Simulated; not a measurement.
# What TiSeS monolayer, Janus distorts into

Which phase does TiSeS monolayer, Janus fall into along its unstable mode, and how much energy does it gain?

Method: DFT PBEsol, scalar-relativistic, plane waves, PAW.

## 1. The structure

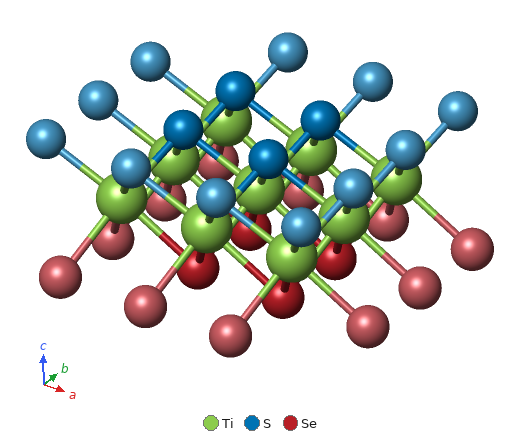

The cell as given, slightly off an axis (titanium green, sulfur blue, selenium red). 2×2×1 cells are drawn. Some periodic images of atoms are drawn too.

The cell holds 3 atoms: 1 Ti, 1 S and 1 Se. Cell: a = 3.410 Å, b = 3.410 Å, c = 30.000 Å, α = 90.0°, β = 90.0°, γ = 120.0°. Vacuum lies along c.

## 2. Phonons on a q mesh

The cell comes from relaxations at this level that are not shown. Stability and thermal properties need the whole zone. Linear response on a 6×6×1 q mesh gives force constants as far as a supercell of that size would.

input.yaml

```yaml
crystal:
  lattice:
    - [3.4100483429, 0.0, 0.0]
    - [-1.7050241714, 2.9531884931, 0.0]
    - [0.0, 0.0, 30.0]
  atoms:
    - { symbol: Ti, position: [0.0, 0.0, 0.3353172443] }
    - { symbol: S, position: [0.3333333333, 0.6666666667, 0.3801414236] }
    - { symbol: Se, position: [0.6666666667, 0.3333333333, 0.2812079988] }
  periodic: [true, true, false]
kpoints:
  mp_grid: { grid: [18, 18, 1] }
hamiltonian:
  xc: pbesol
scf:
  occupations: { method: methfessel_paxton, width: 0.15 }
output:
  eigenvalues: true
phonons:
  method: dfpt
  qmesh: [6, 6, 1]
  temperatures: { t_max: 1000, t_step: 50 }
  qpath:
    path:
      - [0.0, 0.0, 0.0]
      - [0.5, 0.0, 0.0]
      - [0.33333333, 0.33333333, 0.0]
      - [0.0, 0.0, 0.0]
    npoints: 10
```

Launch:

```console
dft run input.yaml --threads 8 --pin off --max-ram 14336MiB --backend cpu --events-out ev --progress --plain --runs-dir out
```

Numbers of over 12 decimals in the logs are rounded to 6 here.

Log:

```text
Engine: dft, aarch64-unknown-linux-gnu
Pseudopotentials: kind: paw
Pseudopotential: Ti, paw, valence charge 12, recommended cutoff 420 eV (normal), Ti.paw
Pseudopotential: S, paw, valence charge 6, recommended cutoff 420 eV (normal), S.paw
Pseudopotential: Se, paw, valence charge 16, recommended cutoff 420 eV (normal), Se.paw
Functional definition: PBEsol
  exchange = pbesol_x
  correlation = pbesol_c
Crystal: 3 atoms, lattice volume = 302.115 Å³
Basis set: ecut = 420 eV, 5909 PW (Γ), exchange–correlation on 48×48×432 points (8 copies of the dense FFT grid, shifted against one another)
Bands: 21, of which v1, the nominal top of the filled ones, is band 17 counted from 1 (16 counted from 0)
Symmetry: 6 space group operations
k-points: 37 of 324 (time reversal used)
Non-local potential: Ti, projectors of the file, l = 0: 3, l = 1: 2, l = 2: 3, l = 3: 1
Non-local potential: S, projectors of the file, l = 0: 2, l = 1: 2, l = 2: 2
Non-local potential: Se, projectors of the file, l = 0: 2, l = 1: 2, l = 2: 3, l = 3: 1
PAW form: soft (Blöchl's): semilocal exchange-correlation on the pseudo side does not see the compensation charge
PAW frozen core: Ti, regenerated for the run's functional, and the local potential with it (the file was generated under x = pbe(κ = 0.804, μ = 0.219515), c = pbe(β = 0.066725))
PAW frozen core: S, regenerated for the run's functional, and the local potential with it (the file was generated under x = pbe(κ = 0.804, μ = 0.219515), c = pbe(β = 0.066725))
PAW frozen core: Se, regenerated for the run's functional, and the local potential with it (the file was generated under x = pbe(κ = 0.804, μ = 0.219515), c = pbe(β = 0.066725))
PAW one-centre angular grid: Ti, 590 points (default); XC on 64 Gauss nodes
PAW one-centre angular grid: S, 110 points (default); XC on 64 Gauss nodes
PAW one-centre angular grid: Se, 590 points (default); XC on 64 Gauss nodes
Initial density: superposition of atomic densities (neutral atoms: chi_scale 0, normalization atom), corrected by the library's trained network
Initial wavefunctions: pseudopotential atomic-orbital guess
Functional: x = pbesol(κ = 0.804, μ = 0.123457), c = pbesol(β = 0.046)
SCF iter   1: F=—  HF=-8786.712240 eV  |F-HF|=—  |Δ(HF+E_count)|=         —  Δρ=3.06e-3  dr2=2.26e-1  ethr=1.77e-3  ⟨swp⟩=10.1  Hψ=5051  notcnv=0
preconditioner: auto → LDOS  [metal: Δε(μ)=0.051 eV  Ē_g=7.016 eV  σ=0.150 eV  W_gap=0.28  n_scr=18 (ndim 8)  ℏωp=8.5 eV  f_vac=0.774  D(μ)=0.87/eV (n_scr^D=6)  β→1.0]
SCF iter   2: F=—  HF=-8786.723450 eV  |F-HF|=—  |Δ(HF+E_count)|=   1.12e-2  S|Δr|=    0.00e0  Δρ=3.74e-3  dr2=3.98e-1  ethr=6.64e-4  ⟨swp⟩=2.4  Hψ=1441  notcnv=0
SCF iter   3: F=—  HF=-8786.692351 eV  |F-HF|=—  |Δ(HF+E_count)|=   3.11e-2  S|Δr|=    0.00e0  Δρ=6.91e-4  dr2=3.63e-3  ethr=6.64e-4  ⟨swp⟩=2.4  Hψ=1089  notcnv=0
SCF iter   4: F=—  HF=-8786.691756 eV  |F-HF|=—  |Δ(HF+E_count)|=   5.95e-4  S|Δr|=    0.00e0  Δρ=1.78e-4  dr2=8.36e-5  ethr=1.07e-5  ⟨swp⟩=3.0  Hψ=1383  notcnv=0
SCF iter   5: F=—  HF=-8786.691865 eV  |F-HF|=—  |Δ(HF+E_count)|=   1.08e-4  S|Δr|=    0.00e0  Δρ=4.04e-5  dr2=5.85e-6  ethr=2.46e-7  ⟨swp⟩=3.1  Hψ=1644  notcnv=0
SCF iter   6: F=—  HF=-8786.691862 eV  |F-HF|=—  |Δ(HF+E_count)|=   2.98e-6  S|Δr|=    0.00e0  Δρ=1.31e-5  dr2=6.61e-7  ethr=1.72e-8  ⟨swp⟩=3.0  Hψ=1731  notcnv=0
SCF iter   7: F=—  HF=-8786.691865 eV  |F-HF|=—  |Δ(HF+E_count)|=   3.51e-6  S|Δr|=    0.00e0  Δρ=3.41e-6  dr2=4.71e-8  ethr=1.95e-9  ⟨swp⟩=3.1  Hψ=1373  notcnv=0
SCF iter   8: F=—  HF=-8786.691865 eV  |F-HF|=—  |Δ(HF+E_count)|=   1.67e-7  S|Δr|=    0.00e0  Δρ=1.16e-6  dr2=4.85e-9  ethr=1.38e-10  ⟨swp⟩=3.2  Hψ=1522  notcnv=0
SCF iter   9: F=—  HF=-8786.691865 eV  |F-HF|=—  |Δ(HF+E_count)|=   3.87e-8  S|Δr|=    0.00e0  Δρ=3.32e-7  dr2=2.33e-10  ethr=1.43e-11  ⟨swp⟩=3.0  Hψ=1402  notcnv=0
SCF iter  10: F=—  HF=-8786.691865 eV  |F-HF|=—  |Δ(HF+E_count)|=   9.35e-9  S|Δr|=    0.00e0  Δρ=8.95e-8  dr2=2.47e-11  ethr=1.00e-12  ⟨swp⟩=3.5  Hψ=1547  notcnv=0
SCF iter  11: F=-8786.691865 eV  HF=-8786.691865 eV  |F-HF|=1.53e-10  |Δ(HF+E_count)|=  9.88e-10  S|Δr|=    0.00e0  Δρ=2.49e-8  dr2=4.70e-12  ethr=1.00e-12  ⟨swp⟩=11.8  Hψ=5189  notcnv=0
SCF 1 converged in 11 iterations: F = -8786.691865 eV  dr2 = 4.70e-12
  greatest PAW one-centre occupation: 1.000 electrons in one spin orbital (limit 2), on the Se atom at site 2 (counted from 0), in its partial waves of l = 2
phonons: the bands overlap, so this run is a metal and interpolates without the dipole-dipole term. If the crystal is really an insulator or semiconductor, its LO-TO splitting is missing
NSCF: frozen V_eff on 37 k-points
WARN: eigensolver did not converge in 37 slots of this pass, the one above among them; of largest residual over every band (k=19): 1 band(s) unlocked (lowest unlocked band 20, counted from 0; max residual 1.61e-2 eV among the unlocked bands, 1.61e-2 eV over every band); of lowest unlocked band (k=0): band 20
NSCF: frozen V_eff on 91 k-points
DFPT response loops at q = (0, 0, 0) (fractional): preconditioner auto → none (partly filled bands, converged f_vac=0.775); β = 0.50; Broyden in place of MSR1
NSCF: frozen V_eff on 342 k-points
DFPT response loops at q = (0, 0.166667, 0) (fractional): mixed as the last ones told, above
NSCF: frozen V_eff on 342 k-points
DFPT response loops at q = (0, 0.333333, 0) (fractional): mixed as the last ones told, above
NSCF: frozen V_eff on 182 k-points
DFPT response loops at q = (0, -0.5, 0) (fractional): mixed as the last ones told, above
NSCF: frozen V_eff on 648 k-points
DFPT response loops at q = (0.166667, 0.166667, 0) (fractional): mixed as the last ones told, above
NSCF: frozen V_eff on 648 k-points
DFPT response loops at q = (0.166667, 0.333333, 0) (fractional): mixed as the last ones told, above
NSCF: frozen V_eff on 342 k-points
DFPT response loops at q = (0.333333, 0.333333, 0) (fractional): mixed as the last ones told, above
SCF converged after 11 iterations
Stability not checked: this state was not tested for a lower state beside it, because cold or Methfessel-Paxton smearing, or corrected tetrahedra, fill the levels in a way that the test cannot read (fill_not_monotonic; see scf.lower_state_search)
Free energy (F): -8786.691865 eV
Harris-Foulkes:  -8786.691865 eV  (|F-HF|=1.53e-10)
Internal energy: -8786.692102 eV  (E = F + TS)
E sigma→0 (E₀):  -8786.691924 eV
Entropy (-TS):   0.000237 eV (0.079 meV/atom)
Fermi energy:    -5.422875 eV
--- Per-component energies (eV) ---
  E_band       = -1058.697644
  E_kinetic    = 498.162932
  E_local      = -66618.087613  (includes V_loc(G=0)·N_el)
  E_nonlocal   = -556.538307
  E_hartree    = 32940.875394
  E_xc         = -297.155224
  E_vxc        = -308.213739  (∫ρ·V_xc dr)
  E_paw        = -3473.364501  (= ΣΔE_a)
  E_vpaw       = 44.228713  (= ΣTr[D̂ρ^β])
  E_aug_tail   = -0.000461  (compensation charges beyond the density's cutoff)
  E_ewald      = 28718.205895
  E_core_change = 1.209784  (= ΣΔE_core)
  E_smearing   = 0.000237  (= −TS)
  E_closure    = -0.000000  (closes the sum)
  Σ components = -8786.691865   (vs F -8786.691865, Δ=0.00e0)
--- Band table (eV; the first three rows and the last of 37) ---
  k-point 0: bands = [... 13 lower, -8.1139, -7.1070, -4.9833, -4.9833, -4.9376, -4.9376, -4.4491, -1.7011]
  k-point 1: bands = [... 13 lower, -8.1040, -6.9846, -5.4894, -5.3347, -4.7877, -4.5976, -4.2976, -1.8922]
  k-point 2: bands = [... 13 lower, -8.0783, -6.7852, -6.2102, -5.6884, -4.8147, -4.2818, -4.0836, -2.2697]
  k-point 36: bands = [... 13 lower, -9.6069, -8.3084, -7.9614, -7.8250, -4.2370, -3.9445, -3.8454, -2.3742]
--- Phonons (Γ-DFPT): 6 representative perturbations + reference (Σ response iterations 35) ---
  ASR residual: 3.988e-5 → 0.000e0 eV/Å²; symmetrization residual: 1.062e-5 eV/Å²
  ASR residual per site (eV/Å²): 3.99e-5 1.35e-5 8.45e-6
  Γ frequencies (cm⁻¹): 0.00 0.00 0.00 121.69 121.69 227.90 227.90 245.52 370.77
--- Phonons (arbitrary-q DFPT): 7 irreducible q on the 6×6×1 mesh ---
  q = [0.0000, 0.0000, 0.0000] (star 1, of the zone-centre solve; hermiticity 1.42e-6, symmetrization 6.26e-11): -0.00 -0.00 0.00 121.69 121.69 227.90 227.90 245.52 370.77
  q = [0.0000, 0.1667, 0.0000] (star 6, 9 solved perturbations on 171 of 324 k-point pairs; hermiticity 1.07e-6, symmetrization 2.02e-9): 24.99 59.28 93.51 134.50 173.78 238.70 239.37 285.19 359.24
  q = [0.0000, 0.3333, 0.0000] (star 6, 9 solved perturbations on 171 of 324 k-point pairs; hermiticity 8.31e-7, symmetrization 2.88e-9): 75.40 91.42 116.43 152.22 209.32 230.83 233.45 301.83 352.65
  q = [0.0000, -0.5000, 0.0000] (star 3, 9 solved perturbations on 91 of 324 k-point pairs; hermiticity 1.44e-5, symmetrization 3.58e-6): -82.56 101.85 129.71 163.67 204.47 222.63 229.00 306.63 354.95
  q = [0.1667, 0.1667, 0.0000] (star 6, 6 solved perturbations in 1485 linear systems a pass and spin channel, the states on 324 of 324 k-point pairs; hermiticity 9.09e-7, symmetrization 2.17e-9): 60.31 96.10 140.60 160.78 206.48 229.94 258.64 313.00 347.91
  q = [0.1667, 0.3333, 0.0000] (star 12, 9 solved perturbations on 324 of 324 k-point pairs: no pair is spared here; hermiticity 6.47e-7, symmetrization 0.00e0): 92.98 131.14 159.93 181.59 207.89 227.19 274.85 303.87 347.13
  q = [0.3333, 0.3333, 0.0000] (star 2, 6 solved perturbations in 705 linear systems a pass and spin channel, the states on 171 of 324 k-point pairs; hermiticity 1.35e-6, symmetrization 7.50e-7): 97.43 147.79 160.96 204.36 207.54 224.23 300.15 302.97 334.47
  sum rule: each row above includes the acoustic sum rule's correction from the zone centre's row sums; it moved no ω² by more than (0.48 cm⁻¹)²
  mesh force constants: q→R imaginary residual 2.93e-18; ASR residual 3.988e-5 → 0.000e0 eV/Å²; symmetrization residual 7.105e-15 eV/Å²
  interpolated dispersion: 31 rows × 9 modes
  density of states and harmonic sums: on the 24×24×1 q-mesh, interpolated from the force constants of a 6×6×1 supercell (no non-analytic term)
  largest difference from the sums on the solved wave vectors: F 3.80e-2 eV, S 4.79e-5 and C_V 1.02e-5 eV/K
  zero-point energy: 0.111413 eV/cell   skipped modes (ω ≤ 0): 7, of them read as no rigid motion or as one in doubt: 4 (4.688e-2 modes/cell left out, lowest -82.56 cm⁻¹)   left out of the sums: 5.79e-3 of the cell's modes: C_V's classical limit lies that fraction below 3 k_B per atom; for a crystal, a wire or a layer, F and S can be off by more, and a phonons.interpolated_qmesh denser along its periods is the remedy for the sampling
```

Run time: 20 min. Hardware: 8 threads of Arm Neoverse V1, shared host; peak memory 4.6 GiB; 2.6 h of CPU time.

The column dr2 measures how far the density is from self-consistency, as an energy; F and HF (Harris–Foulkes) agree once it is small.

Numbers from this step:

```
gap on the k-mesh                                       : 0 eV
sum-rule residual before enforcement                    : 3.99e-5 eV/Å²
lowest frequency on the path                            : -82.56 cm⁻¹
point group                                             : 3m
highest frequency on the path or at a solved wavevector : 370.8 cm⁻¹
area per atom                                           : 3.357 Å²
highest optical mode at the zone centre (no LO-TO term) : 370.8 cm⁻¹
lowest optical zone-centre mode                         : 121.7 cm⁻¹
lowest mode on the q mesh (acoustic modes at Γ apart)   : -82.56 cm⁻¹
```

Frequencies (cm⁻¹) solved at each irreducible wavevector; negative means imaginary. Frequencies by wavevector, by row:

```csv
q in reciprocal lattice units,star,mode 1,mode 2,mode 3,mode 4,mode 5,mode 6,mode 7,mode 8,mode 9
0 0 0,1,0,0,0,121.7,121.7,227.9,227.9,245.5,370.8
0 0.1667 0,6,25,59.3,93.5,134.5,173.8,238.7,239.4,285.2,359.2
0 0.3333 0,6,75.4,91.4,116.4,152.2,209.3,230.8,233.4,301.8,352.6
0 -0.5 0,3,-82.6,101.8,129.7,163.7,204.5,222.6,229,306.6,354.9
0.1667 0.1667 0,6,60.3,96.1,140.6,160.8,206.5,229.9,258.6,313,347.9
0.1667 0.3333 0,12,93,131.1,159.9,181.6,207.9,227.2,274.9,303.9,347.1
0.3333 0.3333 0,2,97.4,147.8,161,204.4,207.5,224.2,300.1,303,334.5
```

Interpolated from a 6×6×1 q mesh. The phonon branches at the labelled points (cm⁻¹):

```csv
point,branch 1,branch 2,branch 3,branch 4,branch 5,branch 6,branch 7,branch 8,branch 9
Γ,0,0,0,122,122,228,228,246,371
M,-83,102,130,164,204,223,229,307,355
K,97,148,161,204,208,224,300,303,334
Γ,0,0,0,122,122,228,228,246,371
```

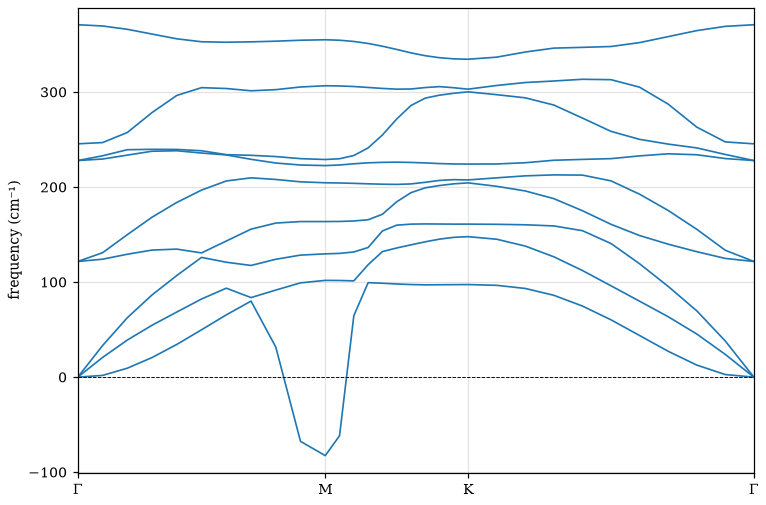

Phonon branches along the path.

Symmetry leaves 7 wavevectors to solve. The lowest mode among them, the acoustic zeros apart, lies at q = (0, -0.5, 0) and is imaginary, 82.6i cm⁻¹, so the energy falls along it.

## 3. The mode frozen in, largest atomic shift 0 Å

The mode followed lies at q = (0, -0.5, 0) with frequency 82.6i cm⁻¹, the softest among the wavevectors solved. At small amplitude the distorted cell has space group no. 7 by a symmetry search on the positions. The undistorted cell that holds it gives the zero of energy on the same k mesh.

System of this step: TiSeS monolayer, Janus. The cell holds 6 atoms: 2 Ti, 2 S and 2 Se. Cell: a = 3.410 Å, b = 5.906 Å, c = 30.000 Å, α = 90.0°, β = 90.0°, γ = 90.0°. It derives from TiSeS. Vacuum lies along c.

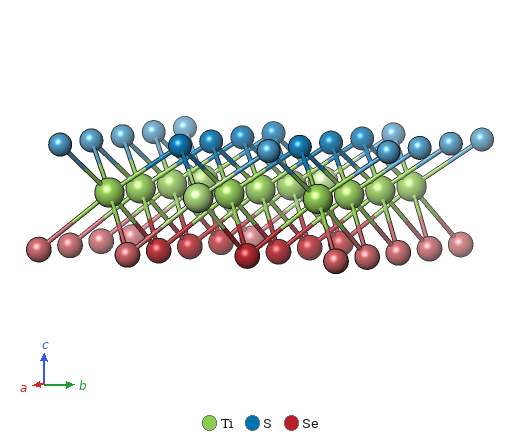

The cell of this step (titanium green, sulfur blue, selenium red). 3×1×1 cells are drawn. Some periodic images of atoms are drawn too.

input.yaml

```yaml
crystal:
  lattice:
    - [3.4100483429, 0.0, 0.0]
    - [0.0, 5.9063769861, 0.0]
    - [0.0, 0.0, 30.0]
  atoms:
    - { symbol: Ti, position: [0.0, 0.0, 0.3353172443] }
    - { symbol: Ti, position: [0.5, 0.5, 0.3353172443] }
    - { symbol: S, position: [0.0, 0.3333333333, 0.3801414236] }
    - { symbol: S, position: [0.5, 0.8333333333, 0.3801414236] }
    - { symbol: Se, position: [0.5, 0.1666666667, 0.2812079988] }
    - { symbol: Se, position: [0.0, 0.6666666667, 0.2812079988] }
  periodic: [true, true, false]
kpoints:
  mp_grid: { grid: [10, 6, 1] }
hamiltonian:
  xc: pbesol
scf:
  occupations: { method: methfessel_paxton, width: 0.15 }
output:
  forces: true
  stress: true
  eigenvalues: true
```

Log:

```text
[...]
Crystal: 6 atoms, lattice volume = 604.231 Å³
Basis set: ecut = 420 eV, 11829 PW (Γ), exchange–correlation on 48×80×432 points (8 copies of the dense FFT grid, shifted against one another)
Bands: 41, of which v1, the nominal top of the filled ones, is band 34 counted from 1 (33 counted from 0)
Symmetry: 4 space group operations
[...]
k-points: 24 of 60 (time reversal used)
[...]
k-point 0: bands = [... 30 lower, -7.1027, -6.5116, -5.4756, -4.9828, -4.9817, -4.9322, -4.9321, -4.4495, ... 3 higher]
  k-point 1: bands = [... 30 lower, -6.8743, -6.5087, -5.8330, -5.5122, -5.4336, -4.7882, -4.4293, -4.1831, ... 3 higher]
  k-point 2: bands = [... 30 lower, -7.0370, -6.5557, -6.4704, -5.9915, -5.3190, -4.9054, -4.0444, -3.9392, ... 3 higher]
  k-point 23: bands = [... 30 lower, -7.4788, -7.4788, -6.5117, -6.5117, -5.4772, -5.4772, -3.9047, -3.9047, ... 3 higher]
[key lines of the parts left out:]
SCF converged after 8 iterations
Free energy (F): -17573.388646 eV
Fermi energy:    -5.454408 eV
P = ½ c Tr σ = 0.0662 N/m
```

Wall time 7.2 s (8 threads); peak memory 1.6 GiB.

Numbers from this step:

```
energy from the undistorted cell : 0 meV/atom
```

## 4. The mode frozen in, largest atomic shift 0.04 Å

The atoms are moved along the unstable eigenvector, the largest shift by 0.04 Å, with the cell fixed.

input.yaml, the sections that differ from step 3:

```yaml
crystal:
  lattice:
    - [3.4100483429, 0.0, 0.0]
    - [0.0, 5.9063769861, 0.0]
    - [0.0, 0.0, 30.0]
  atoms:
    - { symbol: Ti, position: [0.011730039, 0.0, 0.3353172443] }
    - { symbol: Ti, position: [0.488269961, 0.5, 0.3353172443] }
    - { symbol: S, position: [0.0025663404, 0.3333333333, 0.3801414236] }
    - { symbol: S, position: [0.4974336596, 0.8333333333, 0.3801414236] }
    - { symbol: Se, position: [0.4940224845, 0.1666666667, 0.2812079988] }
    - { symbol: Se, position: [0.0059775155, 0.6666666667, 0.2812079988] }
  periodic: [true, true, false]
# kpoints, hamiltonian, scf, output: as in step 3
```

Log:

```text
[...]
Crystal: 6 atoms, lattice volume = 604.231 Å³
Basis set: ecut = 420 eV, 11829 PW (Γ), exchange–correlation on 48×80×432 points (8 copies of the dense FFT grid, shifted against one another)
Bands: 41, of which v1, the nominal top of the filled ones, is band 34 counted from 1 (33 counted from 0)
Symmetry: 2 space group operations
[...]
k-points: 24 of 60 (time reversal used)
[...]
k-point 0: bands = [... 30 lower, -7.1090, -6.5245, -5.5354, -4.9789, -4.9644, -4.9370, -4.8674, -4.4428, ... 3 higher]
  k-point 1: bands = [... 30 lower, -6.8842, -6.5186, -5.8338, -5.6242, -5.3292, -4.7630, -4.4142, -4.1956, ... 3 higher]
  k-point 2: bands = [... 30 lower, -7.0354, -6.5811, -6.4620, -6.0197, -5.2872, -4.8788, -4.0483, -3.9830, ... 3 higher]
  k-point 23: bands = [... 30 lower, -7.4815, -7.4815, -6.5171, -6.5171, -5.4753, -5.4753, -3.8981, -3.8981, ... 3 higher]
[key lines of the parts left out:]
SCF converged after 8 iterations
Free energy (F): -17573.388500 eV
Fermi energy:    -5.451184 eV
P = ½ c Tr σ = 0.0983 N/m
```

Wall time 7.3 s (8 threads); peak memory 1.6 GiB; 54 s of CPU time.

This step gave:

- energy from the undistorted cell: -0.125 meV/atom

The energy, extrapolated to zero smearing, is -0.12 meV/atom against the undistorted cell.

## 5. Energy along the mode, all amplitudes (two of the runs are shown above)

An imaginary frequency means negative curvature, so the energy should fall and then rise again as anharmonic terms take over.

This step gave:

* depth at the lowest point sampled: 0.125 meV/atom
* largest atomic shift at that point: 0.04 Å

Table of energy from the parent by largest atomic shift:

```csv
largest atomic shift (Å),energy from the parent (meV/atom)
0.0000,0
0.0400,-0.125
0.0800,2.12
0.1400,15.4
```

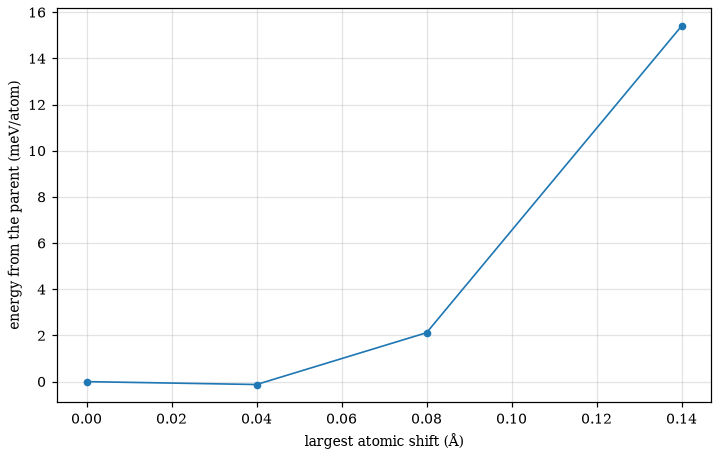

Energy from the parent against largest atomic shift.

Displacement at unit largest shift by atom:

```csv
atom,x (Å),y (Å),z (Å),size
Ti1,1.00,0.00,0.00,1.00
Ti2,-1.00,0.00,0.00,1.00
S3,0.22,0.00,0.00,0.22
S4,-0.22,0.00,0.00,0.22
Se5,-0.51,0.00,0.00,0.51
Se6,0.51,0.00,0.00,0.51
```

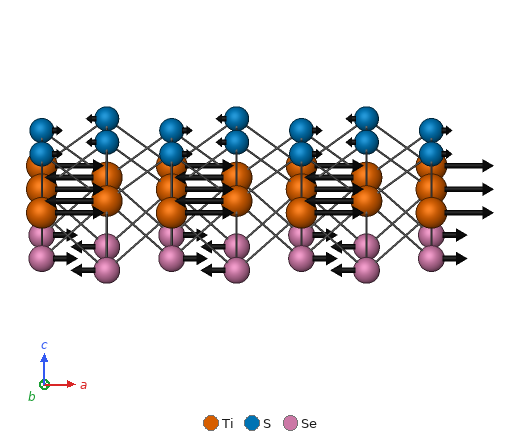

Displacement at unit largest shift as arrows, the longest 1 Å. 3×2×1 cells are drawn. Some periodic images of atoms are drawn too.

The lowest of the steps tried is at 0.04 Å, 0.125 meV/atom below the parent; the bottom of the well need not coincide with a step.

(Part 1 of 3 ends here.)

[Logs are printed without paths, hosts, clocks, repeated set-up lines and the standing remarks that a program may print on its own settings, such as how far it seeks lower states.]

[Hosts, paths, dates, database ids (printed as entryN), source tags and the programs' standing remarks are cut or masked in the printed files.]
